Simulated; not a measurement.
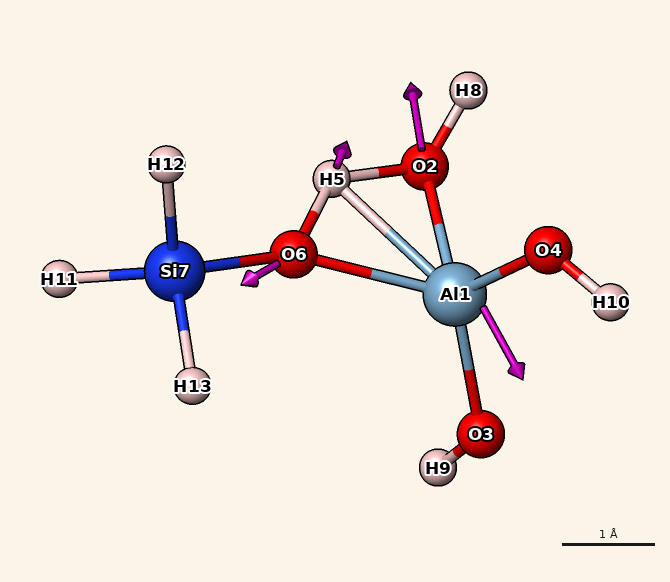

Arrows show the forces on the atoms, 0.9 Å of arrow for 1 eV/Å; forces under a tenth of the largest aren't drawn. Level of theory: PBE0-D4/def2-SVP.

Q: On which atom is the force largest, and how large is it?

A: On Al1: 1.17 eV/Å.

Q: Along which bond is the force strongest?

A: Al1–O2, now 1.799 Å: the forces push its atoms apart, so a first step downhill lengthens it.

List the force components in the frame of the picture (x right, y up, z towards the viewer), in eV/Å.

```csv
atom,Fx,Fy,Fz
Al1,0.49,−0.89,0.58
O2,−0.14,0.82,−0.66
O3,−0.01,0.00,−0.01
O4,−0.01,0.01,−0.01
H5,0.13,0.32,−0.29
O6,−0.46,−0.27,0.36
Si7,0.00,0.01,0.01
H8,0.00,0.00,−0.01
H9,0.01,0.01,0.01
H10,0.00,−0.01,0.00
H11,0.01,−0.01,0.01
H12,0.00,0.00,0.00
H13,−0.01,0.00,−0.01
```

Run time: the PBE0-D4/def2-SVP run behind this (13 atoms in its input) took 8.7 min of wall time on 8 threads of Intel Xeon at 2.5 GHz. The host was shared with other jobs. The program was a development build.
